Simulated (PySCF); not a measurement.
# GeCl₂: structure of the triplet

Where does triplet GeCl₂ go from a linear start, is the end point a minimum, and what are its modes, charges and moments?

Method: PBE0, basis Ge def2-SVP, Cl def2-SVP, no relativity, density fitting; program: PySCF 2.14.0.

### 1 Where the work starts

3 atoms, charge 0, spin multiplicity 3.

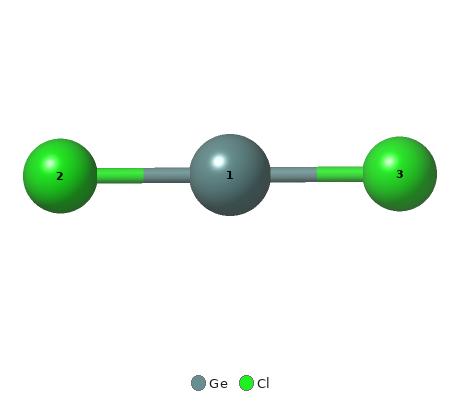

Start geometry, drawn with germanium teal, chlorine green; atoms are numbered from 1 in the order of the file.

```xyz
3
charge 0 multiplicity 3
Ge    0.0000    0.0000    0.0000
Cl    0.0000    0.0000    2.2000
Cl    0.0000    0.0000   -2.2000
```

### 2 Relaxing the triplet from the linear start

One driver script runs all steps and calls PySCF; scf.py shows how it sets up the SCF of each step. The optimiser is the driver's own. Before each start the driver seeks the lowest SCF state from one or more starting densities and follows internal instabilities, so scf.py alone need not reach the same state.

The program finds D∞h symmetry in the start, which this walk keeps. Threshold on the gradient: 0.0003 Eh/bohr, with a further test on the energy change.

Input file scf.py:

```python
from pyscf import gto, scf, dft
mol = gto.M(atom='''
Ge     0.000000     0.000000     0.000000
Cl     0.000000     0.000000     2.200000
Cl     0.000000     0.000000    -2.200000''',
    basis={'Ge': 'def2-SVP', 'Cl': 'def2-SVP'},
    charge=0, spin=2)
mf = dft.UKS(mol, xc='PBE0')
mf.grids.atom_grid = (50, 194)
aux = {'Ge': 'def2-universal-JKFIT', 'Cl': 'def2-universal-JKFIT'}
mf = mf.density_fit(auxbasis=aux)
mf.kernel()
```

The optimiser's trace:

```
step   energy (Eh)  change (kJ/mol)  largest symmetric gradient (Eh/bohr)
   0  -2996.259558             0.00                               0.01123
   1  -2996.260408            -2.23                               0.00261
   2  -2996.260462            -2.38                               0.00026
   3  -2996.260463            -2.38                               0.00001
```

The walk ran for 3.3 s (4 threads, shared host).

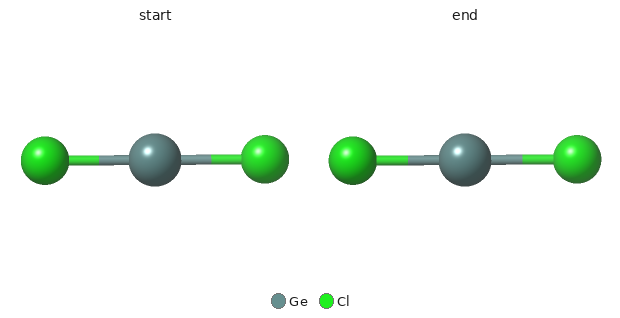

The geometry along the walk, at one scale.

End point (D∞h, 3 steps, 2.4 kJ/mol gained): Ge–Cl 2.244 Å (×2); Cl–Ge–Cl 180.0°.

### 3 Frequencies

On the finer grid the gradient is checked again; gradients at displacements of ±0.01 bohr then give force constants and infrared intensities.

Edit scf.py of step 2 so:

```diff
@@ -4,2 +4,2 @@
-Cl     0.000000     0.000000     2.200000
-Cl     0.000000     0.000000    -2.200000''',
+Cl     0.000000    -0.000000     2.244154
+Cl    -0.000000     0.000000    -2.244154''',
@@ -9 +9 @@
-mf.grids.atom_grid = (50, 194)
+mf.grids.atom_grid = (75, 302)
```

This SCF starts from the last density.

SCF at the final geometry:

```text
init E= -2996.26050685157
[... the frontier-level lines of each cycle are left out ...]
cycle= 1 E= -2996.26050685135  delta_E= 2.17e-10  |g|= 2.71e-05  |ddm|= 6.06e-05
cycle= 2 E= -2996.2605068509  delta_E= 4.56e-10  |g|= 3.97e-05  |ddm|= 8.5e-05
cycle= 3 E= -2996.26050685182  delta_E= -9.24e-10  |g|= 2.27e-06  |ddm|= 4.87e-05
cycle= 4 E= -2996.26050685181  delta_E= 1e-11  |g|= 2.67e-08  |ddm|= 1.46e-06
Extra cycle  E= -2996.26050685182  delta_E= -4.55e-12  |g|= 1.57e-08  |ddm|= 1.37e-07
converged SCF energy = -2996.26050685182  <S^2> = 2.0069147  2S+1 = 3.0046062
```

The whole step took 8.2 s.

Geometry: D∞h; Ge–Cl 2.244 Å (×2); Cl–Ge–Cl 180.0°.

Modes, for the most abundant isotopes:

| ω (cm⁻¹) | IR (km/mol) | μ (u) | type |
| --- | --- | --- | --- |
| 122i | 0.5 | 47.01 | bend |
| 138 | 4.0 | 47.01 | bend |
| 302 | 0.0 | 34.97 | stretch |
| 346 | 74.0 | 47.01 | stretch |

1 mode is imaginary, the largest at 122i cm⁻¹: a saddle point, not a minimum.

Here the density breaks the symmetry of the frame, and no labels are given; pairs that should be degenerate can split.

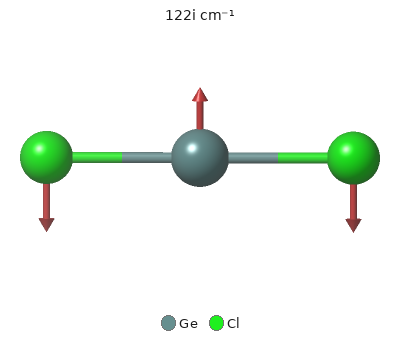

The imaginary mode, as arrows.

Properties at this point:

```yaml
Dipole_moment: 0.00 D
Highest_occupied_level: -5.44 eV
Lowest_empty_level: -4.72 eV
Rotational_constants: 0.04786 cm⁻¹
Zero-point_energy_real_modes: 4.7 kJ/mol
Principal_polarisabilities: 29.0, 30.6, 89.9 bohr³
Atomisation_energy_without_zero-point_energy: 495 kJ/mol
Principal_traceless_quadrupole_moments_about_the_centre_of_mass: -4.79, -0.66, 5.45 D Å
Spin_squared_⟨S²⟩: 2.007
```

Charges (e) and bond orders:

```
 atom  Mulliken  Löwdin  polar tensor  spin (Mulliken)  Mayer order to Ge1
  Ge1      0.39    0.01          0.72             1.28                   –
Cl2,3     -0.20    0.00         -0.36             0.36                0.96
```

Outer orbital energies (eV). α occupied: -15.06, -12.01, -10.07, -9.99, -9.62, -9.57, -7.79, -5.44; empty: -3.52, 2.03, 3.16, 7.44. β occupied: -22.66, -22.54, -13.74, -10.92, -9.77, -9.52, -9.43, -9.24; empty: -4.72, -2.60, -1.76, 2.93.

Mulliken populations on Ge1: s 7.69, p 13.75, d 10.17.

### 4 Following the imaginary mode

The start is the last point, displaced along its most imaginary mode.

The program finds C2v symmetry in the start, which this walk keeps.

Edit scf.py of step 3 so:

```diff
@@ -3,3 +3,3 @@
-Ge     0.000000     0.000000     0.000000
-Cl     0.000000    -0.000000     2.244154
-Cl    -0.000000     0.000000    -2.244154''',
+Ge    -0.012601    -0.236192    -0.000000
+Cl     0.013318     0.249645     2.244154
+Cl     0.013318     0.249645    -2.244154''',
@@ -9 +9 @@
-mf.grids.atom_grid = (75, 302)
+mf.grids.atom_grid = (50, 194)
```

Steps of the walk:

```
step   energy (Eh)  change (kJ/mol)  largest symmetric gradient (Eh/bohr)
   0  -2996.264649             0.00                               0.01689
   1  -2996.270073           -14.24                               0.01215
   2  -2996.278679           -36.84                               0.00782
   3  -2996.279725           -39.58                               0.00018
   4  -2996.279726           -39.59                               0.00034
   5  -2996.279727           -39.59                               0.00009
```

The walk took 5.7 s.

Geometry (Å) and forces (eV/Å) at some steps:

```
step 0
Ge  -0.013  -0.236   0.000  -0.005  -0.108   0.000
Cl   0.013   0.250   2.244   0.003   0.054  -0.869
Cl   0.013   0.250  -2.244   0.003   0.054   0.869
step 1
Ge  -0.018  -0.329   0.000  -0.012  -0.223   0.000
Cl   0.016   0.296   2.161   0.006   0.111  -0.625
Cl   0.016   0.296  -2.161   0.006   0.111   0.625
step 3
Ge  -0.035  -0.650   0.000  -0.002   0.009   0.000
Cl   0.024   0.457   1.867   0.001  -0.005   0.007
Cl   0.024   0.457  -1.867   0.001  -0.005  -0.007
step 5
Ge  -0.034  -0.646   0.000  -0.002   0.005   0.000
Cl   0.024   0.455   1.872   0.001  -0.002  -0.004
Cl   0.024   0.455  -1.872   0.001  -0.002   0.004
```

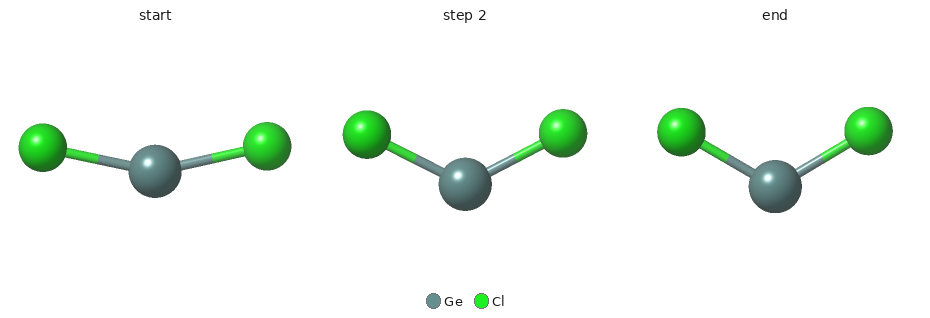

Start and end of the relaxation, with a step between.

It settles in C2v symmetry, 39.6 kJ/mol below the start, after 5 steps: Ge–Cl 2.172 Å (×2); Cl–Ge–Cl 119.0°.

### 5 Frequencies

As before: finer grid, then central differences.

Edit scf.py of step 4 so:

```diff
@@ -3,3 +3,3 @@
-Ge    -0.012601    -0.236192    -0.000000
-Cl     0.013318     0.249645     2.244154
-Cl     0.013318     0.249645    -2.244154''',
+Ge    -0.028546    -0.535079    -0.000000
+Cl     0.030172     0.565555     1.871777
+Cl     0.030172     0.565555    -1.871777''',
@@ -9 +9 @@
-mf.grids.atom_grid = (50, 194)
+mf.grids.atom_grid = (75, 302)
```

SCF at the final geometry:

```text
init E= -2996.2797912443
[... the frontier-level lines of each cycle are left out ...]
cycle= 1 E= -2996.27979124431  delta_E= -1.09e-11  |g|= 2.51e-06  |ddm|= 5.94e-06
Extra cycle  E= -2996.27979124431  delta_E= -9.09e-13  |g|= 3.58e-06  |ddm|= 7.35e-06
converged SCF energy = -2996.27979124431  <S^2> = 2.004179  2S+1 = 3.0027847
```

The whole step took 9.8 s.

Geometry: C2v; Ge–Cl 2.172 Å (×2); Cl–Ge–Cl 119.0°.

Modes, for the most abundant isotopes:

```tsv
symmetry	ω (cm⁻¹)	IR (km/mol)	type
a1	113	1.7	bend
a1	373	10.2	stretch
b2	425	53.8	stretch
```

All wavenumbers are real: a minimum.

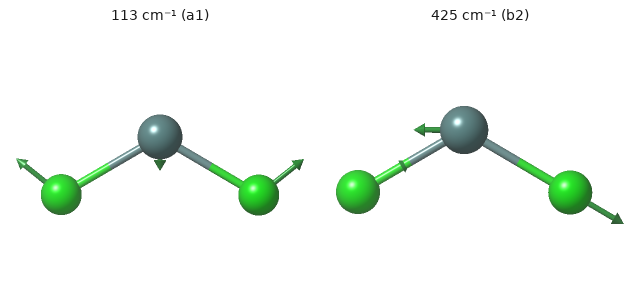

Displacements of 2 of the modes, as arrows (one member where a mode is degenerate).

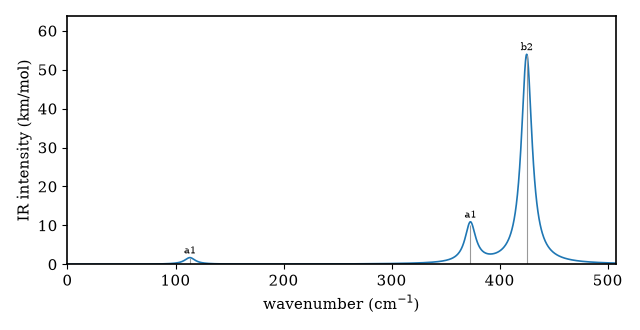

The harmonic infrared spectrum (widths in cm⁻¹). Lines are broadened to a width of 12 cm⁻¹ (Lorentzian).

Properties at this point:

- Dipole moment: 1.17 D
- Highest occupied level: -5.27 eV
- Lowest empty level: -5.30 eV
- Rotational constants: 0.3861, 0.0688, 0.05839 cm⁻¹
- Zero-point energy: 5.5 kJ/mol
- Principal polarisabilities: 31.0, 39.0, 67.2 bohr³
- Atomisation energy without zero-point energy: 545 kJ/mol
- Principal traceless quadrupole moments about the centre of mass: -1.79, -1.67, 3.46 D Å
- Entropy at 298.15 K and 1 bar (electronic part: spin only): 306.4 J/(mol K)
- Heat capacity Cp at 298.15 K: 53.7 J/(mol K)
- Enthalpy at 298.15 K above 0 K: 13.41 kJ/mol
- Rotational symmetry number: 2
- Spin squared ⟨S²⟩: 2.004

Populations by atom (charges in e):

```tsv
atom	Mulliken	Löwdin	polar tensor	spin (Mulliken)	Mayer order to Ge1
Ge1	0.36	-0.07	0.71	1.49	–
Cl2,3	-0.18	0.04	-0.36	0.26	1.08
```

Outer orbital energies (eV). α occupied: -15.17, -11.89, -10.41, -10.35, -9.76, -9.59, -8.67, -5.27; empty: -1.05, 0.26, 3.32, 7.36. β occupied: -23.22, -22.82, -13.95, -11.13, -10.03, -9.85, -9.45, -9.42; empty: -5.30, -1.57, -0.17, 1.30.

Mulliken populations on Ge1: s 7.48, p 14.00, d 10.16.

### 6 All stationary points

| spin | group | bonds | imaginary modes (cm⁻¹) | ΔE (kJ/mol) | with zero-point energy |
| --- | --- | --- | --- | --- | --- |
| triplet | C2v | Ge–Cl 2.172 Å (×2) | none | 0.0 | 0.0 |
| triplet | D∞h (density of lower symmetry) | Ge–Cl 2.244 Å (×2) | 122i | 50.6 | – |

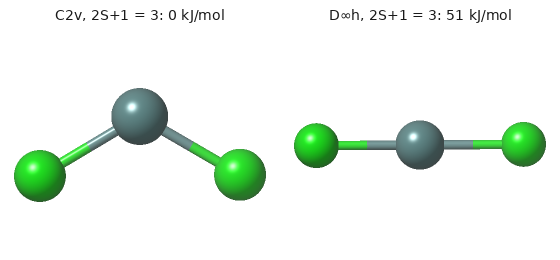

The points, lowest first (germanium teal, chlorine green).

### 7 Results

| quantity | value |
| --- | --- |
| minimum | triplet, C2v |
| geometry | Ge–Cl 2.172 Å (×2); Cl–Ge–Cl 119.0° |
| wavenumbers (cm⁻¹) | 113 (a1), 373 (a1), 425 (b2) |
| dipole moment | 1.17 D |
| highest occupied, lowest empty level (either spin) | -5.27, -5.30 eV |
| polar-tensor charge of Ge1 | +0.71 e |
| zero-point energy | 5.5 kJ/mol |
| entropy at 298.15 K | 306.4 J/(mol K) |
| atomisation energy (no zero-point energy) | 545 kJ/mol |
| ⟨S²⟩ | 2.004 |

What this shows: From D∞h at the start the molecule goes to a C2v minimum, after a first stop at a saddle point 50.6 kJ/mol higher, from which it was pushed off along an imaginary mode. An empty level of one spin lies below a filled level of the other, which hints that a lower spin is more stable. The strongest infrared band lies at 425 cm⁻¹ (b2, stretch). Most of the spin sits on Ge1 (Mulliken spin 1.49, against 2 for the whole molecule). Other starts or spin states, not run here, may lie lower.

The search up to here ran for 31 s (4 threads, shared host).
